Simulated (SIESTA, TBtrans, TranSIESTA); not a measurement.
# Mo chain with an N atom bridging one bond (relaxed at zero bias, lead layers held): electron transport, part 3 of 6

Wanted: T(E) and the current-voltage curve of Mo chain with an N atom bridging one bond (relaxed at zero bias, lead layers held). The current runs along the third cell vector; the first and last atoms are layers of the leads.

SIESTA 5.4.2, TranSIESTA 5.4.2 and TBtrans 5.4.2; LDA, numerical atomic orbitals (DZP), PseudoDojo norm-conserving files converted to PSML; Green functions with half-infinite leads (the session's first sound run).

So far, conductance (G₀): step 5 (transmission at zero bias, case first run) 1.50. Also open channels of the lead: step 5 6.00.

## Step 6: Self-consistent junction under bias, case first run, bias 0.25 V

This step: LDA, numerical atomic orbitals (DZP), PseudoDojo norm-conserving files converted to PSML; open system by non-equilibrium Green functions (TranSIESTA 5.4.2).

The lower lead's level is set to +0.125 eV and the upper one's to -0.125 eV. The run starts from the density of the voltage before, since a large jump in bias often fails to converge.

Contents of DEV.fdf:

```
SystemLabel DEV
NumberOfAtoms 13
NumberOfSpecies 2
%block ChemicalSpeciesLabel
  1 42 Mo
  2 7 N
%endblock ChemicalSpeciesLabel
LatticeConstant 1.0 Ang
%block LatticeVectors
  9.000000 0.000000 0.000000
  0.000000 9.000000 0.000000
  0.000000 0.000000 27.200000
%endblock LatticeVectors
AtomicCoordinatesFormat Ang
%block AtomicCoordinatesAndAtomicSpecies
  4.500000 4.500000 1.125000 1
  4.500000 4.500000 3.375000 1
  4.500000 4.500000 5.625000 1
  4.500000 4.500000 7.875000 1
  4.254955 4.500002 9.896245 1
  4.499049 4.499999 12.540724 1
  6.069697 4.500001 13.600246 2
  4.499148 4.500001 14.662863 1
  4.255381 4.500001 17.303120 1
  4.500000 4.500000 19.325000 1
  4.500000 4.500000 21.575000 1
  4.500000 4.500000 23.825000 1
  4.500000 4.500000 26.075000 1
%endblock AtomicCoordinatesAndAtomicSpecies
XC.Functional LDA
XC.Authors PW92
PAO.BasisSize DZP
PAO.EnergyShift 0.01 Ry
PAO.SplitNorm 0.15
Mesh.Cutoff 300 Ry
ElectronicTemperature 300 K
Spin non-polarized
MaxSCFIterations 120
SCF.MustConverge true
SCF.DM.Tolerance 0.002
SCF.H.Tolerance 0.03 eV
TS.SCF.DM.Tolerance 0.0001
TS.SCF.H.Tolerance 3.675e-04 Ry
SCF.Mixer.Method Pulay
SCF.Mixer.Weight 0.1
SCF.Mixer.History 4
WriteMullikenPop 1
%block kgrid.MonkhorstPack
  1 0 0 0.0
  0 1 0 0.0
  0 0 6 0.0
%endblock kgrid.MonkhorstPack
%block TS.Elecs
  Left
  Right
%endblock TS.Elecs
%block TS.Elec.Left
  HS ELEC.TSHS
  DM-init bulk
  chemical-potential Left
  semi-inf-direction -A3
  electrode-position 1
  bulk true
  Eta 0.0001 eV
  Out-of-core true
  tbt.Out-of-core false
%endblock TS.Elec.Left
%block TS.Elec.Right
  HS ELEC.TSHS
  DM-init bulk
  chemical-potential Right
  semi-inf-direction +A3
  electrode-position end -1
  bulk true
  Eta 0.0001 eV
  Out-of-core true
  tbt.Out-of-core false
%endblock TS.Elec.Right
%block TS.ChemPots
  Left
  Right
%endblock TS.ChemPots
%block TS.ChemPot.Left
  mu V/2
  contour.eq
    begin
      C-Left
      T-Left
    end
%endblock TS.ChemPot.Left
%block TS.Contour.C-Left
  part circle
  from -80.0 eV + V/2 to -10 kT + V/2
  points 40
  method g-legendre
%endblock TS.Contour.C-Left
%block TS.Contour.T-Left
  part tail
  from prev to inf
  points 10
  method g-fermi
%endblock TS.Contour.T-Left
%block TS.ChemPot.Right
  mu -V/2
  contour.eq
    begin
      C-Right
      T-Right
    end
%endblock TS.ChemPot.Right
%block TS.Contour.C-Right
  part circle
  from -80.0 eV - V/2 to -10 kT - V/2
  points 40
  method g-legendre
%endblock TS.Contour.C-Right
%block TS.Contour.T-Right
  part tail
  from prev to inf
  points 10
  method g-fermi
%endblock TS.Contour.T-Right
TS.Elecs.Neglect.Principal true
TS.Contours.Eq.Pole 2.5 eV
%block TS.Contours.nEq
  neq
%endblock TS.Contours.nEq
%block TS.Contour.nEq.neq
  part line
  from -|V|/2 - 5 kT to |V|/2 + 5 kT
  delta 0.02 eV
  method mid-rule
%endblock TS.Contour.nEq.neq
SaveElectrostaticPotential true
DM.UseSaveDM true
SolutionMethod transiesta
TS.Voltage 0.25 eV
TS.SCF.dQ.Converge false
TS.Contours.nEq.Eta 0.005 eV
```

On the command line:

```
OMP_NUM_THREADS=1 mpirun -n 4 siesta DEV.fdf > main.scf0.25.out
```

The program printed:

```text
[set-up: chosen lines alone; mixer, timer, moment and ruler lines and repeats of a warning are left out throughout]
                           *  WELCOME TO SIESTA  *
reinit: Reading from file DEV.fdf
reinit: System Label: DEV
Semicore shell(s) with  8 electrons included in the valence for Mo
# WARNING: This information might be incomplete!
siesta: System type = chain
initatomlists: Number of atoms, orbitals, and projectors:     13   241   224
redata: Spin configuration                          = none
redata: Mesh Cutoff                                 =   300.0000 Ry
redata: Max. number of SCF Iter                     =      120
Total number of electrons:   173.000000
siesta: k-grid: Number of k-points = 4
ts: Voltage                                         =    0.2500 Volts
ts: Electronic temperature                          =  300.000000 K
ts: Solution method                                 =    BTD
ts:           >> Electrodes <<
ts: >> Left
ts:   Semi-infinite direction for electrode         = negative wrt. E3
ts:   Chemical shift                                =    0.125000 eV
ts:   Electronic temperature                        =  300.000000 K
ts:   Bulk H, S in electrode region                 =    T
ts: >> Right
ts:   Semi-infinite direction for electrode         = positive wrt. E3
ts:   Chemical shift                                =   -0.125000 eV
ts:   Electronic temperature                        =  300.000000 K
ts:   Bulk H, S in electrode region                 =    T
ts:            >> Residual contour <<
ts:    Number of poles                              =   16
ts:    Number of poles                              =   16
ts:          >> Equilibrium contour <<
ts:         >> non-Equilibrium contour <<
 Left principal cell is perfect!
 Right principal cell is perfect!
Attempting to read DM, EDM from TSDE file... Succeeded...
                     *  WELCOME TO TRANSIESTA  *
InitMesh: MESH = 96 x 96 x 288 = 2654208
InitMesh: Mesh cutoff (required, used) =   300.000   309.848 Ry
[...]
transiesta: Charge distribution, target =    173.00000
Total charge                  [Q]  :    173.04606
Device                        [D]  :     60.14072
Left                          [E1] :    54.90313
Left                 / device [C1] :     1.00128
Right                         [E2] :    54.90313
Right                / device [C2] :     1.00093
Other                         [O]  :      1.09687
Excess charge                [dQ]  :  4.60572E-02
ts-q:         D        E1        C1        E2        C2         dQ
ts-q:    60.314    54.903     1.094    54.903     0.873  0.185E+00
[...]
iscf     Eharris(eV)        E_KS(eV)     FreeEng(eV)     dDmax    Ef(eV) dHmax(eV)
ts-scf:    1   -29926.435075   -29928.460407   -29928.460407  0.084346 -4.100797  4.641268
ts-q:    59.435    54.903     0.530    54.903     1.157 -0.974E+00
ts-scf:    2   -29865.956484   -29908.834646   -29908.834646  0.347418 -4.100797 19.940780
ts-q:    60.414    54.903     1.056    54.903     1.053  0.425E+00
ts-scf:    3   -29942.406581   -29932.602085   -29932.602085  0.311156 -4.100797  3.615833
ts-q:    60.084    54.903     1.037    54.903     0.990  0.145E-01
ts-scf:    4   -29926.392555   -29929.732527   -29929.732527  0.058902 -4.100797  1.160535
ts-q:    60.126    54.903     1.025    54.903     0.990  0.440E-01
ts-scf:    5   -29929.438717   -29929.594467   -29929.594467  0.020751 -4.100797  0.286542
ts-q:    60.146    54.903     1.017    54.903     0.988  0.543E-01
ts-scf:    6   -29929.179503   -29929.387524   -29929.387524  0.007321 -4.100797  0.055941
ts-q:    60.143    54.903     1.014    54.903     0.988  0.483E-01
ts-scf:    7   -29929.220391   -29929.304288   -29929.304288  0.001170 -4.100797  0.040402
ts-q:    60.139    54.903     1.012    54.903     0.987  0.410E-01
ts-scf:    8   -29929.100755   -29929.203200   -29929.203200  0.001363 -4.100797  0.064229
ts-q:    60.142    54.903     1.013    54.903     0.988  0.462E-01
ts-scf:    9   -29929.335497   -29929.269025   -29929.269025  0.001245 -4.100797  0.025319
ts-q:    60.143    54.903     1.012    54.903     0.989  0.471E-01
ts-scf:   10   -29929.269581   -29929.269253   -29929.269253  0.000463 -4.100797  0.019318
ts-q:    60.144    54.903     1.012    54.903     0.989  0.480E-01
ts-scf:   11   -29929.297296   -29929.283313   -29929.283313  0.001075 -4.100797  0.028370
ts-q:    60.141    54.903     1.012    54.903     0.989  0.449E-01
ts-scf:   12   -29929.239036   -29929.261319   -29929.261319  0.000625 -4.100797  0.027102
ts-q:    60.142    54.903     1.011    54.903     0.990  0.465E-01
ts-scf:   13   -29929.295676   -29929.278422   -29929.278422  0.000544 -4.100797  0.010757
ts-q:    60.141    54.903     1.011    54.903     0.990  0.450E-01
ts-scf:   14   -29929.252218   -29929.265440   -29929.265440  0.000332 -4.100797  0.016352
ts-q:    60.142    54.903     1.011    54.903     0.990  0.464E-01
ts-scf:   15   -29929.299390   -29929.282329   -29929.282329  0.000385 -4.100797  0.004213
ts-q:    60.142    54.903     1.011    54.903     0.990  0.464E-01
ts-scf:   16   -29929.282322   -29929.282318   -29929.282318  0.000054 -4.100797  0.002634
SCF Convergence by DM+H criterion
max |DM_out - DM_in|         :     0.0000537782
max |H_out - H_in|      (eV) :     0.0026337575
     Q(TS) - Q(dev)          :     0.0464377977
SCF cycle converged after 16 iterations
[...]
siesta: E_KS(eV) =           -23185.5133
[...]
Max   10.665551    constrained
[...]
Max   10.665551    constrained
[...]
transiesta: Charge distribution, target =    173.00000
Total charge                  [Q]  :    173.04644
Device                        [D]  :     60.14217
Left                          [E1] :    54.90313
Left                 / device [C1] :     1.01090
Right                         [E2] :    54.90313
Right                / device [C2] :     0.99024
Other                         [O]  :      1.09687
Excess charge                [dQ]  :  4.64378E-02
[...]
siesta: Final energy (eV):
siesta:  Band Struct. =   -4838.902615
siesta:       Kinetic =    7558.190383
siesta:       Hartree =   18591.897997
siesta:         Edftu =       0.000000
siesta:       Eso     =       0.000000
siesta:    Ext. field =       0.000000
siesta:         Exch. =   -3061.821394
siesta:         Corr. =    -340.457419
siesta:     Bulk bias =       0.000000
siesta:   Exch.-corr. =   -3402.278813
siesta:  Ion-electron =  -46041.708091
siesta:       Ion-ion =     108.385206
siesta:       Ekinion =       0.000000
siesta: D3 dispersion =       0.000000
siesta:         Total =  -23185.513318
ts:         E-dN  =      -0.104069
ts:     Band Stru =   -1681.600486
ts:       Kinetic =    2652.346806
ts:      Ion-elec =  -47879.633515
ts:         Total =  -29929.282318
siesta:         Fermi =      -4.100797
siesta: Atomic forces (eV/Ang):
siesta:      1    0.000070   -0.000000   -0.151764
siesta:      2    0.003200   -0.000000   -0.096228
siesta:      3   -0.112690    0.000001    1.162813
siesta:      4    2.405586   -0.000019    8.717327
siesta:      5   -2.312653    0.000020  -10.525900
siesta:      6   -0.015281   -0.000002   -0.453412
siesta:      7   -0.063649    0.000000    0.107994
siesta:      8    0.139087    0.000001    0.046054
siesta:      9   -2.498427    0.000010   10.665551
siesta:     10    2.528740   -0.000010   -8.662939
siesta:     11   -0.075164    0.000000   -0.914922
siesta:     12    0.003307   -0.000000    0.120944
siesta:     13    0.000076   -0.000000   -0.130010
siesta: ----------------------------------------
siesta:    Tot    0.002201    0.000000   -0.114492
[...]
WARNING: BASIS_ENTHALPY and BASIS_HARRIS_ENTHALPY files are deprecated. They will be removed in future releases.
[...]
Mulliken Atomic Populations:
Atom #   charge [q] valence [e]  Species
     1     0.000000   14.000000  Mo
     2     0.000390   13.999610  Mo
     3     0.021795   13.978205  Mo
     4     0.020800   13.979200  Mo
     5     0.000083   13.999917  Mo
     6     0.100966   13.899034  Mo
     7    -0.335996    5.335996  N
     8     0.091097   13.908903  Mo
     9     0.001113   13.998887  Mo
    10     0.026157   13.973843  Mo
    11     0.026708   13.973292  Mo
    12     0.000451   13.999549  Mo
    13    -0.000000   14.000000  Mo
--------------------
 Total    -0.046438
[...]
dhscf: Vacuum level (max, mean) =    0.524635   -0.005836 eV
[...]
Job completed
Job completed
```

Wall time 14 s (4 MPI ranks of Arm Neoverse V1, shared host); peak memory 1.1 GiB.

This step gave:

```
excess charge of the open region : 0.0464 e
```

Electrostatic, mean over the points within 1.5 Å of the atoms' projections. Potential energy less that at 0 V, bias 0.25 V against z:

| z (Å) | potential energy less that at 0 V, bias 0.25 V (eV) |
| --- | --- |
| 0 | 0.125 |
| 2 | 0.117 |
| 4 | 0.110 |
| 6 | 0.105 |
| 8 | 0.118 |
| 10 | 0.112 |
| 12 | 0.0481 |
| 14 | 0.0313 |
| 16 | -0.0523 |
| 18 | -0.101 |
| 20 | -0.111 |
| 22 | -0.107 |
| 24 | -0.113 |
| 26 | -0.121 |

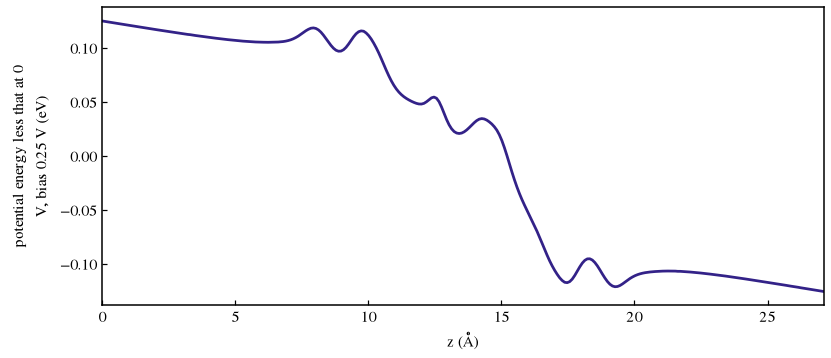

Potential energy less that at 0 V, bias 0.25 V against z.

The open region is not held to a fixed charge; it ends 0.046 electron over neutrality, which can shift levels.

## Step 7: Transmission and current under bias, case first run, bias 0.25 V

This step: LDA, numerical atomic orbitals (DZP), PseudoDojo norm-conserving files converted to PSML; open system by non-equilibrium Green functions (TBtrans 5.4.2).

The transmission is formed anew from the Hamiltonian under bias, and the current is its integral weighted by the difference of the leads' Fermi functions.

Contents of TBT.fdf:

```
TS.Voltage 0.25 eV
%block TBT.k
  1 0 0 0.0
  0 1 0 0.0
  0 0 1 0.0
%endblock TBT.k
%block TBT.Contour.line
  from -2.0125 eV to 2.0125 eV
  delta 0.025 eV
  method mid-rule
%endblock TBT.Contour.line
TBT.T.Bulk true
TBT.DOS.Gf true
TBT.T.Eig 3
TBT.Elecs.Eta 0.0001 eV
TBT.DOS.A true
TBT.Current.Orb true
%include DEV.fdf
```

On the command line:

```
OMP_NUM_THREADS=1 mpirun -n 4 tbtrans TBT.fdf > main.tbt0.25.out
```

The program printed:

```text
[set-up: chosen lines alone; mixer, timer, moment and ruler lines and repeats of a warning are left out throughout]
                           *  WELCOME TO TBtrans  *
reinit: Reading from file TBT.fdf
reinit: System Label: DEV
tbt: Number of transport k-points = 1
tbt: Electronic temperature (reference)             =  300.0000 K
tbt: Voltage                                        =    0.2500 Volts
tbt:           >> Electrodes <<
tbt: >> Left
tbt:   Chemical shift                               =    0.125000 eV
tbt:   Electronic temperature                       =  300.000000 K
tbt:   Electrode self-energy imaginary Eta          =  0.1000E-03 eV
tbt: >> Right
tbt:   Chemical shift                               =   -0.125000 eV
tbt:   Electronic temperature                       =  300.000000 K
tbt:   Electrode self-energy imaginary Eta          =  0.1000E-03 eV
ts:              >> TBtrans contour <<
 Left principal cell is perfect!
 Right principal cell is perfect!
Region (5): [A]-device
  [ 5 -- 9 ]
  [ 1 -- 4 ]
  [ 5 -- 9 ]
  [ 10 -- 13 ]
  [ 5 -- 9 ]
Region (2): [TRI] device region
tbt: [memory] sum of electrode and sparse: 1.232 MB
tbt: Estimated file size of DEV.TBT.nc: 4.616 MB
[...]
Currents (ensure entire Fermi function window):
Left -> Right, V [V] / I [A]: 0.250000     V / 0.139928E-04 A
Left -> Right, V [V] / P [W]: 0.250000     V / -.155029E-05 W
```

Wall time 2.9 s (4 MPI ranks); peak memory 0.18 GiB.

Numbers from this step:

```yaml
transmission_at_the_fermi_level: 1.365
current: 2.80e-5 A, both spins
```

One spin; bias 0.25 V. Transmission against energy, zero at the mean Fermi level:

| energy (eV) | transmission |
| --- | --- |
| -2.0000 | 0.781 |
| -1.7500 | 0.282 |
| -1.5000 | 0.482 |
| -1.2500 | 1.16 |
| -1.0000 | 1.37 |
| -0.7500 | 1.14 |
| -0.6750 | 1.66 |
| -0.5000 | 1.08 |
| -0.2500 | 1.11 |
| 0.0000 | 1.36 |
| 0.2000 | 2.25 |
| 0.2500 | 2.01 |
| 0.5000 | 2.11 |
| 0.7500 | 2.97 |
| 1.0000 | 2.34 |
| 1.2500 | 1.66 |
| 1.5000 | 1.57 |
| 1.7500 | 0.956 |
| 2.0000 | 0.669 |

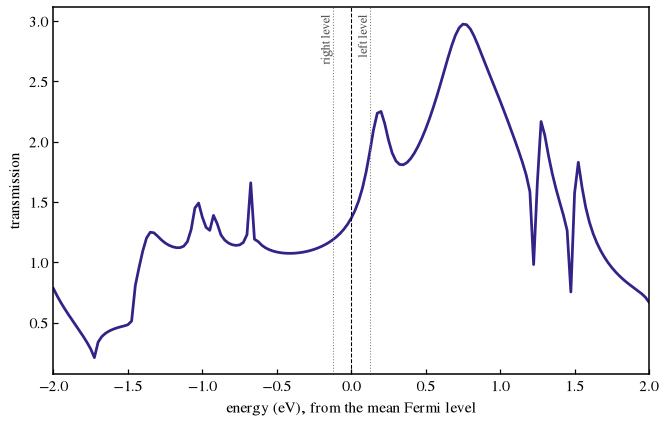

Transmission against energy.

The current is 28.0 μA for both spins, so I/V is 1.44 G0. TBtrans prints one spin, half of that. By hand: Landauer's sum over the window from -0.125 to 0.125 eV: T at five even points is 1.19, 1.26, 1.36, 1.56, 1.92, Simpson's rule gives a mean of 1.42, and I ≈ 77.48 µS × 1.42 × 0.25 V = 27.6 μA, with sharp Fermi edges.

## Step 8: Self-consistent junction under bias, case first run, bias 0.5 V

This step: LDA, numerical atomic orbitals (DZP), PseudoDojo norm-conserving files converted to PSML; open system by non-equilibrium Green functions (TranSIESTA 5.4.2).

The bias moves on to 0.5 V from the last converged density.

DEV.fdf, as its differences from that of step 6:

```diff
@@ -136,3 +136,3 @@
 SolutionMethod transiesta
-TS.Voltage 0.25 eV
+TS.Voltage 0.5 eV
 TS.SCF.dQ.Converge false
```

On the command line:

```
OMP_NUM_THREADS=1 mpirun -n 4 siesta DEV.fdf > main.scf0.5.out
```

The program printed:

```text
[...]
initatomlists: Number of atoms, orbitals, and projectors:     13   241   224
siesta: k-grid: Number of k-points = 4
ts: Voltage                                         =    0.5000 Volts
Attempting to read DM, EDM from TSDE file... Succeeded...
InitMesh: MESH = 96 x 96 x 288 = 2654208
[...]
iscf     Eharris(eV)        E_KS(eV)     FreeEng(eV)     dDmax    Ef(eV) dHmax(eV)
[...]
ts-scf:   16   -29929.147255   -29929.151267   -29929.151267  0.000215 -4.100797  0.015895
ts-q:    60.149    54.903     1.019    54.903     0.976  0.472E-01
[...]
ts-q:    60.149    54.903     1.019    54.903     0.976  0.475E-01
ts-scf:   19   -29929.168590   -29929.168822   -29929.168822  0.000035 -4.100797  0.001734
[...]
SCF Convergence by DM+H criterion
max |DM_out - DM_in|         :     0.0000348483
max |H_out - H_in|      (eV) :     0.0017336834
     Q(TS) - Q(dev)          :     0.0474661305
SCF cycle converged after 19 iterations
Total charge                  [Q]  :    173.04747
Excess charge                [dQ]  :  4.74661E-02
siesta:         Total =  -23185.399822
siesta:         Fermi =      -4.100797
dhscf: Vacuum level (max, mean) =    0.561434    0.001581 eV
Job completed
```

The job ended after 17 s (4 MPI ranks; peak memory 1 GiB).

The potential energy less that at 0 V, bias 0.5 V oscillates, so the rows of the table below give means over windows of 2 Å about each position, cut where the curve ends. Its maxima inside the range that stand out by 2 % of the span (Å: eV): 7.9: 0.238, 9.7: 0.235, 12.5: 0.142, 14.4: 0.105, 18.3: -0.193, 21.3: -0.215. Its minima: 6.3: 0.211, 8.9: 0.199, 11.6: 0.115, 13.5: 0.0676, 17.5: -0.235, 19.3: -0.245.

Electrostatic, mean over the points within 1.5 Å of the atoms' projections. Table of potential energy less that at 0 V, bias 0.5 V by z; means over each step:

| z (Å) | potential energy less that at 0 V, bias 0.5 V (eV) |
| --- | --- |
| 0 | 0.246 |
| 2 | 0.235 |
| 4 | 0.221 |
| 6 | 0.213 |
| 8 | 0.222 |
| 10 | 0.202 |
| 12 | 0.123 |
| 14 | 0.0856 |
| 16 | -0.0890 |
| 18 | -0.215 |
| 20 | -0.228 |
| 22 | -0.216 |
| 24 | -0.227 |
| 26 | -0.242 |

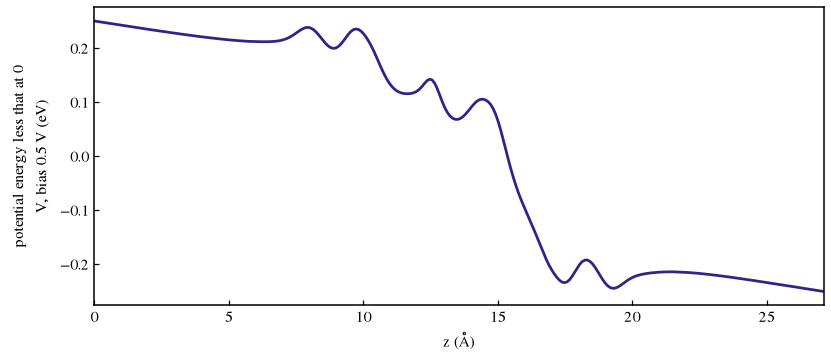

Potential energy less that at 0 V, bias 0.5 V, plotted against z.

The open region is not held to a fixed charge; it ends 0.048 electron over neutrality, which can shift levels.

(Continued in part 4 of 6.)

[Logs are printed without paths, hosts, clocks, repeated set-up lines and the standing remarks that a program may print on its own settings, such as how far it seeks lower states.]

[Hosts, paths, dates, database ids (printed as entryN), source tags and the programs' standing remarks are cut or masked in the printed files.]

[The hand estimate by Mott's formula is printed only where it lies within 25 % of the full integral.]
